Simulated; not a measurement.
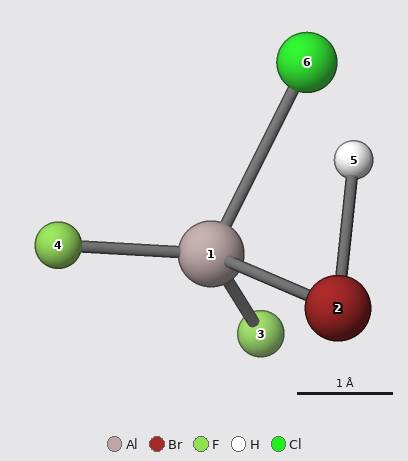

**Figure 1.** The input geometry (ball-and-stick view, seen at a tilt; atoms are numbered from 1 in the order of the input). Sticks mark near contacts.

## Molecular dynamics, with input and output: AlHBrClF2 (part 1 of 3)

- system: AlHBrClF2
- method: RKS B3LYP/def2-SVP

It belongs to a series of runs on one base structure; here: dynamics from the highest image of the converged band. Figures and captions count atoms from 1; the log counts them from 0 in places.

**Log**
```
Engine: dft, x86_64-unknown-linux-gnu
Functional definition: B3LYP
  parameter a0 = 0.2
  parameter ax = 0.72
  parameter ac = 0.81
  exchange = (1 - a0 - ax)*slater_x + ax*b88_x + a0*exact_x
  correlation = (1 - ac)*vwn_rpa_c + ac*lyp_c
994 factors; integrals over basis functions are off by at most 3.8e-4 eV
mean field evaluation 1: about -94600.7297 eV, gradient 5.0e1 eV
mean field evaluation 2: about -94591.8535 eV, gradient 9.2e1 eV
mean field evaluation 4: about -94604.7578 eV, gradient 1.3e0 eV
mean field evaluation 8: about -94604.7731 eV, gradient 1.8e-2 eV
mean field -94604.77305315 eV, -3476.6612842850 hartree, gradient 2.8e-5 eV, S^2 0.000000; 0 other end points of the search recorded, 0 dependent functions left out
the calculation of the forces begins
reference -94604.77329709 eV, -3476.6612932496 hartree; 42, 42 occupied and 59, 59 virtual orbitals, 994 factors
md step     0: t =     0.00 fs  T =   300.0 K  F+E_penalty+E_count = -94604.77305315 eV  E_kin = 0.155112 eV  conserved = -94604.61794115 eV  (25 SCF iters)
these checks for a lower state are left out or cut short: starts, cluster_reference, orbital_swaps, neighbouring_geometries, increment
994 factors; integrals over basis functions are off by at most 3.8e-4 eV
mean field evaluation 16: about -94604.7726 eV, gradient 3.1e-1 eV
mean field -94604.77273306 eV, -3476.6612725218 hartree, gradient 2.7e-5 eV, S^2 0.000000; 0 other end points of the search recorded, 0 dependent functions left out
the calculation of the forces begins
reference -94604.77297695 eV, -3476.6612814845 hartree; 42, 42 occupied and 59, 59 virtual orbitals, 994 factors
md step     1: t =     0.50 fs  T =   299.4 K  F+E_penalty+E_count = -94604.77273306 eV  E_kin = 0.154792 eV  conserved = -94604.61794069 eV  (23 SCF iters)
[... from here on the SCF iterations and repeated set-up lines of each step are left out, up to the last step ...]
md step     2: t =     1.00 fs  T =   297.5 K  F+E_penalty+E_count = -94604.77177298 eV  E_kin = 0.153834 eV  conserved = -94604.61793891 eV  (23 SCF iters)
md step     3: t =     1.50 fs  T =   294.5 K  F+E_penalty+E_count = -94604.77020262 eV  E_kin = 0.152267 eV  conserved = -94604.61793587 eV  (23 SCF iters)
md step     4: t =     2.00 fs  T =   290.4 K  F+E_penalty+E_count = -94604.76807159 eV  E_kin = 0.150140 eV  conserved = -94604.61793165 eV  (23 SCF iters)
md step     5: t =     2.50 fs  T =   285.3 K  F+E_penalty+E_count = -94604.76544807 eV  E_kin = 0.147522 eV  conserved = -94604.61792643 eV  (23 SCF iters)
md step     6: t =     3.00 fs  T =   279.5 K  F+E_penalty+E_count = -94604.76241651 eV  E_kin = 0.144496 eV  conserved = -94604.61792034 eV  (23 SCF iters)
md step     7: t =     3.50 fs  T =   273.0 K  F+E_penalty+E_count = -94604.75907521 eV  E_kin = 0.141162 eV  conserved = -94604.61791355 eV  (23 SCF iters)
md step     8: t =     4.00 fs  T =   266.2 K  F+E_penalty+E_count = -94604.75553336 eV  E_kin = 0.137627 eV  conserved = -94604.61790630 eV  (23 SCF iters)
md step     9: t =     4.50 fs  T =   259.2 K  F+E_penalty+E_count = -94604.75190771 eV  E_kin = 0.134009 eV  conserved = -94604.61789878 eV  (23 SCF iters)
md step    10: t =     5.00 fs  T =   252.3 K  F+E_penalty+E_count = -94604.74831885 eV  E_kin = 0.130428 eV  conserved = -94604.61789098 eV  (23 SCF iters)
md step    11: t =     5.50 fs  T =   245.6 K  F+E_penalty+E_count = -94604.74488864 eV  E_kin = 0.127005 eV  conserved = -94604.61788361 eV  (23 SCF iters)
md step    12: t =     6.00 fs  T =   239.6 K  F+E_penalty+E_count = -94604.74173506 eV  E_kin = 0.123858 eV  conserved = -94604.61787669 eV  (24 SCF iters)
md step    13: t =     6.50 fs  T =   234.2 K  F+E_penalty+E_count = -94604.73896964 eV  E_kin = 0.121099 eV  conserved = -94604.61787032 eV  (24 SCF iters)
md step    14: t =     7.00 fs  T =   229.8 K  F+E_penalty+E_count = -94604.73669428 eV  E_kin = 0.118829 eV  conserved = -94604.61786483 eV  (24 SCF iters)
md step    15: t =     7.50 fs  T =   226.6 K  F+E_penalty+E_count = -94604.73499779 eV  E_kin = 0.117138 eV  conserved = -94604.61786025 eV  (24 SCF iters)
md step    16: t =     8.00 fs  T =   224.5 K  F+E_penalty+E_count = -94604.73395375 eV  E_kin = 0.116097 eV  conserved = -94604.61785678 eV  (24 SCF iters)
md step    17: t =     8.50 fs  T =   223.9 K  F+E_penalty+E_count = -94604.73361816 eV  E_kin = 0.115764 eV  conserved = -94604.61785449 eV  (24 SCF iters)
md step    18: t =     9.00 fs  T =   224.7 K  F+E_penalty+E_count = -94604.73402791 eV  E_kin = 0.116174 eV  conserved = -94604.61785351 eV  (24 SCF iters)
md step    19: t =     9.50 fs  T =   227.0 K  F+E_penalty+E_count = -94604.73519950 eV  E_kin = 0.117346 eV  conserved = -94604.61785387 eV  (24 SCF iters)
md step    20: t =    10.00 fs  T =   230.7 K  F+E_penalty+E_count = -94604.73712840 eV  E_kin = 0.119273 eV  conserved = -94604.61785561 eV  (25 SCF iters)
md step    21: t =    10.50 fs  T =   235.8 K  F+E_penalty+E_count = -94604.73978870 eV  E_kin = 0.121930 eV  conserved = -94604.61785873 eV  (28 SCF iters)
md step    22: t =    11.00 fs  T =   242.3 K  F+E_penalty+E_count = -94604.74313320 eV  E_kin = 0.125270 eV  conserved = -94604.61786327 eV  (24 SCF iters)
md step    23: t =    11.50 fs  T =   249.9 K  F+E_penalty+E_count = -94604.74709360 eV  E_kin = 0.129224 eV  conserved = -94604.61786914 eV  (25 SCF iters)
md step    24: t =    12.00 fs  T =   258.6 K  F+E_penalty+E_count = -94604.75158097 eV  E_kin = 0.133705 eV  conserved = -94604.61787610 eV  (24 SCF iters)
md step    25: t =    12.50 fs  T =   268.1 K  F+E_penalty+E_count = -94604.75648755 eV  E_kin = 0.138603 eV  conserved = -94604.61788461 eV  (25 SCF iters)
md step    26: t =    13.00 fs  T =   278.1 K  F+E_penalty+E_count = -94604.76168644 eV  E_kin = 0.143792 eV  conserved = -94604.61789424 eV  (25 SCF iters)
md step    27: t =    13.50 fs  T =   288.4 K  F+E_penalty+E_count = -94604.76703472 eV  E_kin = 0.149130 eV  conserved = -94604.61790503 eV  (30 SCF iters)
md step    28: t =    14.00 fs  T =   298.7 K  F+E_penalty+E_count = -94604.77237561 eV  E_kin = 0.154459 eV  conserved = -94604.61791664 eV  (30 SCF iters)
md step    29: t =    14.50 fs  T =   308.7 K  F+E_penalty+E_count = -94604.77754276 eV  E_kin = 0.159614 eV  conserved = -94604.61792841 eV  (30 SCF iters)
md step    30: t =    15.00 fs  T =   318.0 K  F+E_penalty+E_count = -94604.78236788 eV  E_kin = 0.164428 eV  conserved = -94604.61794032 eV  (29 SCF iters)
md step    31: t =    15.50 fs  T =   326.4 K  F+E_penalty+E_count = -94604.78668834 eV  E_kin = 0.168737 eV  conserved = -94604.61795129 eV  (30 SCF iters)
md step    32: t =    16.00 fs  T =   333.4 K  F+E_penalty+E_count = -94604.79036037 eV  E_kin = 0.172400 eV  conserved = -94604.61796011 eV  (30 SCF iters)
md step    33: t =    16.50 fs  T =   339.1 K  F+E_penalty+E_count = -94604.79327494 eV  E_kin = 0.175309 eV  conserved = -94604.61796584 eV  (30 SCF iters)
md step    34: t =    17.00 fs  T =   343.1 K  F+E_penalty+E_count = -94604.79537435 eV  E_kin = 0.177407 eV  conserved = -94604.61796737 eV  (30 SCF iters)
md step    35: t =    17.50 fs  T =   345.6 K  F+E_penalty+E_count = -94604.79666896 eV  E_kin = 0.178705 eV  conserved = -94604.61796362 eV  (29 SCF iters)
md step    36: t =    18.00 fs  T =   346.8 K  F+E_penalty+E_count = -94604.79724991 eV  E_kin = 0.179296 eV  conserved = -94604.61795417 eV  (30 SCF iters)
md step    37: t =    18.50 fs  T =   346.9 K  F+E_penalty+E_count = -94604.79729256 eV  E_kin = 0.179353 eV  conserved = -94604.61793971 eV  (30 SCF iters)
md step    38: t =    19.00 fs  T =   346.4 K  F+E_penalty+E_count = -94604.79704548 eV  E_kin = 0.179124 eV  conserved = -94604.61792182 eV  (30 SCF iters)
md step    39: t =    19.50 fs  T =   346.0 K  F+E_penalty+E_count = -94604.79680359 eV  E_kin = 0.178900 eV  conserved = -94604.61790322 eV  (30 SCF iters)
md step    40: t =    20.00 fs  T =   346.2 K  F+E_penalty+E_count = -94604.79686544 eV  E_kin = 0.178978 eV  conserved = -94604.61788731 eV  (25 SCF iters)
md step    41: t =    20.50 fs  T =   347.4 K  F+E_penalty+E_count = -94604.79748120 eV  E_kin = 0.179604 eV  conserved = -94604.61787745 eV  (28 SCF iters)
md step    42: t =    21.00 fs  T =   349.9 K  F+E_penalty+E_count = -94604.79880236 eV  E_kin = 0.180926 eV  conserved = -94604.61787606 eV  (24 SCF iters)
md step    43: t =    21.50 fs  T =   353.9 K  F+E_penalty+E_count = -94604.80084612 eV  E_kin = 0.182962 eV  conserved = -94604.61788391 eV  (25 SCF iters)
md step    44: t =    22.00 fs  T =   358.9 K  F+E_penalty+E_count = -94604.80348560 eV  E_kin = 0.185586 eV  conserved = -94604.61789976 eV  (25 SCF iters)
md step    45: t =    22.50 fs  T =   364.7 K  F+E_penalty+E_count = -94604.80647090 eV  E_kin = 0.188550 eV  conserved = -94604.61792051 eV  (25 SCF iters)
md step    46: t =    23.00 fs  T =   370.4 K  F+E_penalty+E_count = -94604.80947748 eV  E_kin = 0.191536 eV  conserved = -94604.61794197 eV  (25 SCF iters)
md step    47: t =    23.50 fs  T =   375.6 K  F+E_penalty+E_count = -94604.81217143 eV  E_kin = 0.194212 eV  conserved = -94604.61795991 eV  (25 SCF iters)
md step    48: t =    24.00 fs  T =   379.7 K  F+E_penalty+E_count = -94604.81427620 eV  E_kin = 0.196305 eV  conserved = -94604.61797077 eV  (25 SCF iters)
md step    49: t =    24.50 fs  T =   382.3 K  F+E_penalty+E_count = -94604.81562753 eV  E_kin = 0.197655 eV  conserved = -94604.61797243 eV  (25 SCF iters)
md step    50: t =    25.00 fs  T =   383.4 K  F+E_penalty+E_count = -94604.81620661 eV  E_kin = 0.198242 eV  conserved = -94604.61796439 eV  (25 SCF iters)
md step    51: t =    25.50 fs  T =   383.3 K  F+E_penalty+E_count = -94604.81614766 eV  E_kin = 0.198200 eV  conserved = -94604.61794776 eV  (25 SCF iters)
md step    52: t =    26.00 fs  T =   382.6 K  F+E_penalty+E_count = -94604.81572135 eV  E_kin = 0.197797 eV  conserved = -94604.61792471 eV  (24 SCF iters)
md step    53: t =    26.50 fs  T =   381.8 K  F+E_penalty+E_count = -94604.81529999 eV  E_kin = 0.197402 eV  conserved = -94604.61789833 eV  (25 SCF iters)
md step    54: t =    27.00 fs  T =   381.9 K  F+E_penalty+E_count = -94604.81530960 eV  E_kin = 0.197438 eV  conserved = -94604.61787183 eV  (25 SCF iters)
md step    55: t =    27.50 fs  T =   383.6 K  F+E_penalty+E_count = -94604.81617669 eV  E_kin = 0.198328 eV  conserved = -94604.61784867 eV  (24 SCF iters)
md step    56: t =    28.00 fs  T =   387.7 K  F+E_penalty+E_count = -94604.81827349 eV  E_kin = 0.200441 eV  conserved = -94604.61783208 eV  (24 SCF iters)
md step    57: t =    28.50 fs  T =   394.6 K  F+E_penalty+E_count = -94604.82186651 eV  E_kin = 0.204042 eV  conserved = -94604.61782485 eV  (24 SCF iters)
md step    58: t =    29.00 fs  T =   404.7 K  F+E_penalty+E_count = -94604.82707196 eV  E_kin = 0.209243 eV  conserved = -94604.61782909 eV  (24 SCF iters)
md step    59: t =    29.50 fs  T =   417.7 K  F+E_penalty+E_count = -94604.83382225 eV  E_kin = 0.215976 eV  conserved = -94604.61784632 eV  (24 SCF iters)
md step    60: t =    30.00 fs  T =   433.2 K  F+E_penalty+E_count = -94604.84184691 eV  E_kin = 0.223971 eV  conserved = -94604.61787640 eV  (30 SCF iters)
md step    61: t =    30.50 fs  T =   450.2 K  F+E_penalty+E_count = -94604.85067655 eV  E_kin = 0.232759 eV  conserved = -94604.61791739 eV  (30 SCF iters)
md step    62: t =    31.00 fs  T =   467.5 K  F+E_penalty+E_count = -94604.85967543 eV  E_kin = 0.241710 eV  conserved = -94604.61796528 eV  (30 SCF iters)
md step    63: t =    31.50 fs  T =   483.7 K  F+E_penalty+E_count = -94604.86810894 eV  E_kin = 0.250095 eV  conserved = -94604.61801352 eV  (28 SCF iters)
md step    64: t =    32.00 fs  T =   497.4 K  F+E_penalty+E_count = -94604.87524839 eV  E_kin = 0.257195 eV  conserved = -94604.61805347 eV  (30 SCF iters)
md step    65: t =    32.50 fs  T =   507.6 K  F+E_penalty+E_count = -94604.88050520 eV  E_kin = 0.262429 eV  conserved = -94604.61807577 eV  (29 SCF iters)
md step    66: t =    33.00 fs  T =   513.5 K  F+E_penalty+E_count = -94604.88357267 eV  E_kin = 0.265500 eV  conserved = -94604.61807290 eV  (30 SCF iters)
md step    67: t =    33.50 fs  T =   515.4 K  F+E_penalty+E_count = -94604.88453711 eV  E_kin = 0.266495 eV  conserved = -94604.61804238 eV  (30 SCF iters)
md step    68: t =    34.00 fs  T =   514.3 K  F+E_penalty+E_count = -94604.88391054 eV  E_kin = 0.265922 eV  conserved = -94604.61798858 eV  (30 SCF iters)
md step    69: t =    34.50 fs  T =   511.8 K  F+E_penalty+E_count = -94604.88255655 eV  E_kin = 0.264625 eV  conserved = -94604.61793184 eV  (30 SCF iters)
md step    70: t =    35.00 fs  T =   509.8 K  F+E_penalty+E_count = -94604.88145553 eV  E_kin = 0.263579 eV  conserved = -94604.61787640 eV  (30 SCF iters)
md step    71: t =    35.50 fs  T =   509.9 K  F+E_penalty+E_count = -94604.88146514 eV  E_kin = 0.263617 eV  conserved = -94604.61784831 eV  (30 SCF iters)
md step    72: t =    36.00 fs  T =   512.8 K  F+E_penalty+E_count = -94604.88301891 eV  E_kin = 0.265162 eV  conserved = -94604.61785713 eV  (24 SCF iters)
md step    73: t =    36.50 fs  T =   518.5 K  F+E_penalty+E_count = -94604.88598217 eV  E_kin = 0.268081 eV  conserved = -94604.61790110 eV  (30 SCF iters)
md step    74: t =    37.00 fs  T =   525.5 K  F+E_penalty+E_count = -94604.88968052 eV  E_kin = 0.271714 eV  conserved = -94604.61796682 eV  (30 SCF iters)
md step    75: t =    37.50 fs  T =   532.0 K  F+E_penalty+E_count = -94604.89310424 eV  E_kin = 0.275070 eV  conserved = -94604.61803461 eV  (30 SCF iters)
md step    76: t =    38.00 fs  T =   536.0 K  F+E_penalty+E_count = -94604.89520988 eV  E_kin = 0.277124 eV  conserved = -94604.61808560 eV  (29 SCF iters)
md step    77: t =    38.50 fs  T =   535.9 K  F+E_penalty+E_count = -94604.89521172 eV  E_kin = 0.277104 eV  conserved = -94604.61810766 eV  (30 SCF iters)
md step    78: t =    39.00 fs  T =   531.2 K  F+E_penalty+E_count = -94604.89277399 eV  E_kin = 0.274677 eV  conserved = -94604.61809698 eV  (29 SCF iters)
md step    79: t =    39.50 fs  T =   522.2 K  F+E_penalty+E_count = -94604.88806933 eV  E_kin = 0.270011 eV  conserved = -94604.61805874 eV  (30 SCF iters)
md step    80: t =    40.00 fs  T =   510.0 K  F+E_penalty+E_count = -94604.88170911 eV  E_kin = 0.263707 eV  conserved = -94604.61800219 eV  (30 SCF iters)
md step    81: t =    40.50 fs  T =   496.4 K  F+E_penalty+E_count = -94604.87459539 eV  E_kin = 0.256656 eV  conserved = -94604.61793924 eV  (30 SCF iters)
md step    82: t =    41.00 fs  T =   483.2 K  F+E_penalty+E_count = -94604.86773505 eV  E_kin = 0.249855 eV  conserved = -94604.61787992 eV  (24 SCF iters)
md step    83: t =    41.50 fs  T =   472.4 K  F+E_penalty+E_count = -94604.86206587 eV  E_kin = 0.244230 eV  conserved = -94604.61783549 eV  (27 SCF iters)
md step    84: t =    42.00 fs  T =   465.1 K  F+E_penalty+E_count = -94604.85830262 eV  E_kin = 0.240491 eV  conserved = -94604.61781121 eV  (24 SCF iters)
md step    85: t =    42.50 fs  T =   462.3 K  F+E_penalty+E_count = -94604.85683779 eV  E_kin = 0.239027 eV  conserved = -94604.61781062 eV  (23 SCF iters)
md step    86: t =    43.00 fs  T =   463.9 K  F+E_penalty+E_count = -94604.85768519 eV  E_kin = 0.239852 eV  conserved = -94604.61783360 eV  (23 SCF iters)
md step    87: t =    43.50 fs  T =   469.2 K  F+E_penalty+E_count = -94604.86047849 eV  E_kin = 0.242601 eV  conserved = -94604.61787733 eV  (24 SCF iters)
md step    88: t =    44.00 fs  T =   476.9 K  F+E_penalty+E_count = -94604.86452226 eV  E_kin = 0.246587 eV  conserved = -94604.61793500 eV  (23 SCF iters)
md step    89: t =    44.50 fs  T =   485.3 K  F+E_penalty+E_count = -94604.86890124 eV  E_kin = 0.250904 eV  conserved = -94604.61799679 eV  (30 SCF iters)
md step    90: t =    45.00 fs  T =   492.4 K  F+E_penalty+E_count = -94604.87264140 eV  E_kin = 0.254591 eV  conserved = -94604.61805013 eV  (30 SCF iters)
md step    91: t =    45.50 fs  T =   496.7 K  F+E_penalty+E_count = -94604.87491028 eV  E_kin = 0.256828 eV  conserved = -94604.61808195 eV  (30 SCF iters)
md step    92: t =    46.00 fs  T =   497.3 K  F+E_penalty+E_count = -94604.87522262 eV  E_kin = 0.257141 eV  conserved = -94604.61808121 eV  (30 SCF iters)
md step    93: t =    46.50 fs  T =   494.3 K  F+E_penalty+E_count = -94604.87360251 eV  E_kin = 0.255558 eV  conserved = -94604.61804458 eV  (29 SCF iters)
md step    94: t =    47.00 fs  T =   488.7 K  F+E_penalty+E_count = -94604.87063365 eV  E_kin = 0.252655 eV  conserved = -94604.61797835 eV  (30 SCF iters)
md step    95: t =    47.50 fs  T =   482.5 K  F+E_penalty+E_count = -94604.86735279 eV  E_kin = 0.249453 eV  conserved = -94604.61789988 eV  (29 SCF iters)
md step    96: t =    48.00 fs  T =   478.0 K  F+E_penalty+E_count = -94604.86497767 eV  E_kin = 0.247144 eV  conserved = -94604.61783334 eV  (24 SCF iters)
```

Timing: the B3LYP/def2-SVP dynamics run behind this (6 atoms in its input) took 4.8 min on 2 threads of Intel Xeon 6975P-C (Granite Rapids), with a peak memory of 0.25 GiB. The command was `dft run input.yaml --threads 2 --pin off --max-ram 3072MiB --backend cpu --events-out ev --progress --plain --runs-dir out`. The host was shared, so the time is rough. The program was a development build.
